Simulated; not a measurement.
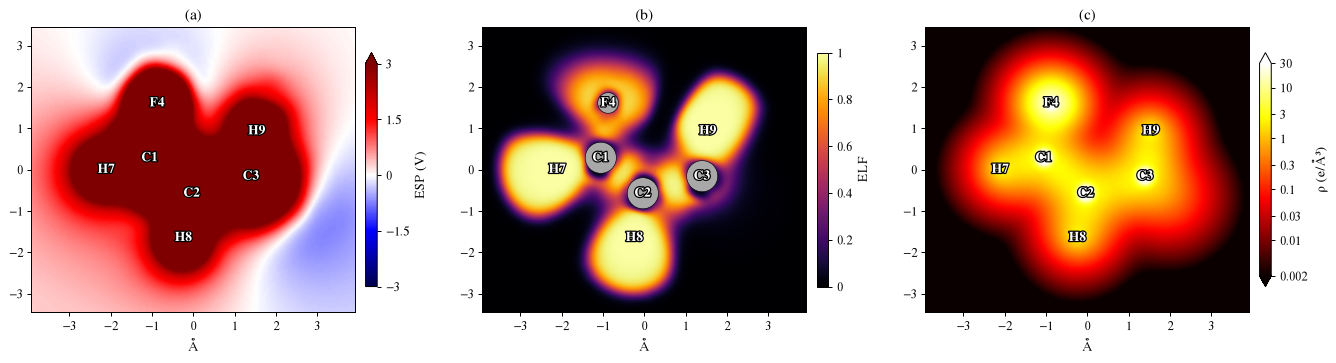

C₃H₃F₃ (SMILES F/C=C\C(F)F). (a) molecular electrostatic potential; (b) electron localisation function; (c) electron density on the plane of atoms F4, C1 and H7. Grey discs cover the atomic cores in the ELF map.

Geometry: B3LYP-D3(BJ)/def2-SVP.

Theory: isolated molecule in a Gaussian basis; Kohn-Sham density functional theory, functional PBE0.

```xyz
9

C     0.8312   -0.2594    0.9168
C    -0.1749   -0.9555    1.4405
C    -1.1930   -1.6830    0.6277
F     1.0208   -0.1491   -0.4015
F    -1.1826   -3.0084    0.9468
F    -2.4404   -1.2154    0.9175
H     1.5863    0.2795    1.4960
H    -0.2767   -1.0081    2.5268
H    -1.0266   -1.5840   -0.4571
```

> Read the bonding off the picture.

- The plane passes through C, F and H nuclei.
- C–C (1.33 Å): the density is about 2.4 e/Å³ at the midpoint; the ELF peaks at about 0.95 between the atoms: a multiple bond.
- C–F (1.34 Å): the density is about 2.3 e/Å³ at the midpoint, with its minimum of 1.8 e/Å³ about 0.5 Å from C; the ELF peaks at about 0.85 between the atoms, as expected for a polar covalent bond.
- C–H (1.09 Å): ρ at the midpoint is about 2 e/Å³; the ELF climbs to about 1 towards the hydrogen, as it does in any bond to H: an ordinary covalent bond to hydrogen.
- C–C (1.49 Å): ρ is about 1.9 e/Å³ halfway; the ELF peaks at about 0.95 between the atoms: a shared electron pair.
- The ELF also peaks beside F4, away from the bonds: lone-pair regions.
- Outside the dense part of the molecule the potential is most negative (−0.7 V) near F6, which lies off the plane.

The run behind this (9 atoms in its input) took 20 s of wall time on 2 threads of Intel Xeon at 2.5 GHz (Skylake/Cascade Lake). Command: `dft run input.yaml --threads 2 --pin off --max-ram 4350MiB --events-out events.jsonl --progress --plain --runs-dir runs`. The host was shared, so the time is rough. The program was a development build.
